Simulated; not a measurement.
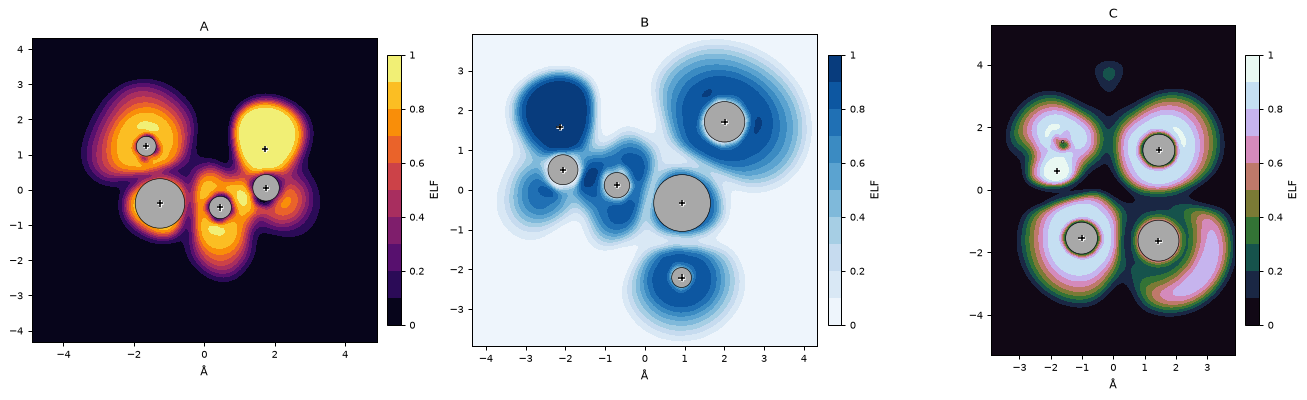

The ELF of 3 systems, each on a plane through atoms (crosses mark nuclei in the plane; grey discs cover the cores).

These are results of an electronic-structure code, isolated molecule in a Gaussian basis; Kohn-Sham density functional theory, functional PBE0, not measurements.

System 1: C2H6FMoNO (SMILES C[N]=[Mo]([CH3])(=[O])[F]), the plane of atoms C1, N5 and Mo4. Geometry: PBE0-D4/def2-SVP; core potentials replace the inner electrons of Mo.

```xyz
12

C    -0.9573   -0.7627    1.8473
C     1.0926   -0.1658   -1.7559
F     1.0991    2.5372    0.1110
Mo    0.0837    1.0493   -0.3692
N    -0.1477   -0.0118    0.9594
O    -1.4231    1.3522   -1.0328
H    -0.6415   -1.8199    1.8327
H    -2.0248   -0.7155    1.5659
H    -0.8437   -0.3964    2.8816
H     1.2499    0.4135   -2.6815
H     0.5243   -1.0764   -1.9960
H     2.0653   -0.4592   -1.3284
```

System 2: CH3Cl2F2NW (SMILES C[N]=[W]([F])([F])([Cl])[Cl]), the plane of atoms Cl3, W7 and N6. Geometry: PBE0-D4/def2-SVP; core potentials replace the inner electrons of W.

```xyz
10

C     0.4909   -1.7175   -0.0314
Cl   -0.3785    1.7725    2.2161
Cl   -2.5950    1.1903   -0.1071
F     1.3359    2.2272   -0.0627
F    -0.3688    1.7796   -1.8494
N     0.1449   -0.3485   -0.0438
W    -0.2915    1.2952   -0.0391
H     1.2935   -1.9147   -0.7598
H     0.8400   -2.0068    0.9732
H    -0.3882   -2.3286   -0.2931
```

System 3: Cl3H3OSiSn, the plane of atoms Cl2, Sn6 and Cl3. Geometry: PBE0-D4/def2-SVP; core potentials replace the inner electrons of Sn.

```xyz
9

Cl    3.0987    1.0077    1.4277
Cl    1.5972   -0.0339   -1.8468
Cl   -0.3755    1.7907    0.7575
O    -1.0722   -0.9691   -0.5909
Si    0.5072   -1.3894   -0.5907
Sn    1.8483    2.3035   -0.1602
H    -1.2495   -0.1275   -0.1359
H     0.6552   -2.6896   -1.2791
H     1.1994   -1.2875    0.7140
```

> Match each panel to its system.

Panel A is system 1, C2H6FMoNO: the plane holds C, Mo, N, O and H. C–N (1.42 Å): the ELF peaks at about 0.90 between the atoms (a shared electron pair). Panel B is system 2, CH3Cl2F2NW: the plane holds C, Cl, F, N, W and H. C–N (1.41 Å): the ELF peaks at about 0.95 between the atoms, as expected for a shared electron pair. Panel C is system 3, Cl3H3OSiSn: the plane holds Cl, Sn and H.

Run times: 3 timed runs behind this (inputs of 9 to 12 atoms) needed 6.3 to 9.6 s of wall time each, on 2 threads of various Arm Neoverse and Intel Xeon processors. Launch command: `dft run input.yaml --threads 2 --pin off --max-ram 6090MiB --events-out events.jsonl --progress --plain --runs-dir runs`. The hosts were shared, so the times are rough. The program was a development build.
